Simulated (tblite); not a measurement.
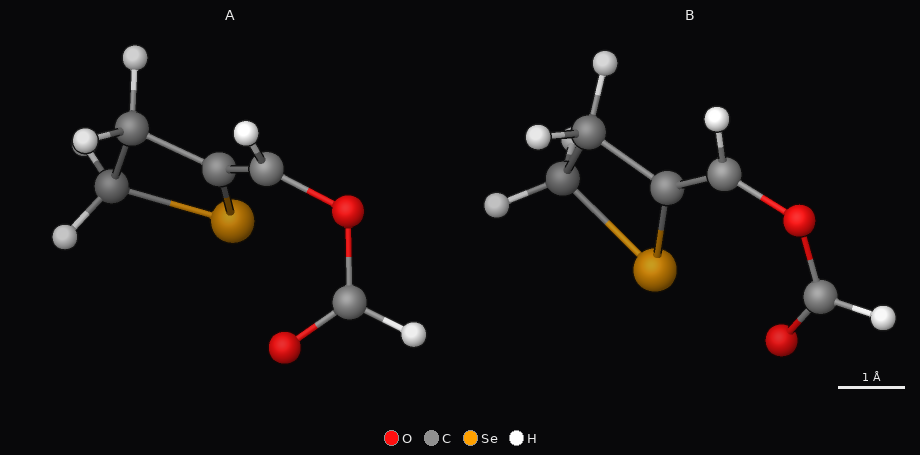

Two geometries of C5H6O2Se, drawn at one scale. One is the start of a relaxation, the other its converged end. Style: ball-and-stick. Shown from a free direction.

The calculation used GFN2-xTB geometry optimisation, gas phase (tblite 0.8.0). 

Which one is relaxed?

Structure B is the relaxed one. The atom that moves furthest after the best rigid fit is the Se atom (1.03 Å). Largest moves by element: Se 1.03 Å, O 0.84 Å, H 0.74 Å, C 0.36 Å. Among the contacts that change: O–Se 3.246 → 2.634 Å, C–O 1.405 → 1.311 Å, C–Se 1.936 → 1.992 Å, C–H 1.125 → 1.087 Å. Among the angles between lasting bonds that change: O–C–H 116.4° → 108.3°, O–C–C 123.5° → 130.2°, C–O–C 117.3° → 123.8°. Among other motions, torsion angles change about C–O by about 50°, C–C by about 25°, C–C by about 20°. Over 69 geometry steps the energy falls by 64.1 kJ/mol. The run took 1 s on 1 thread of Intel(R) Xeon(R) Processor @ 2.70GHz, on a shared host.
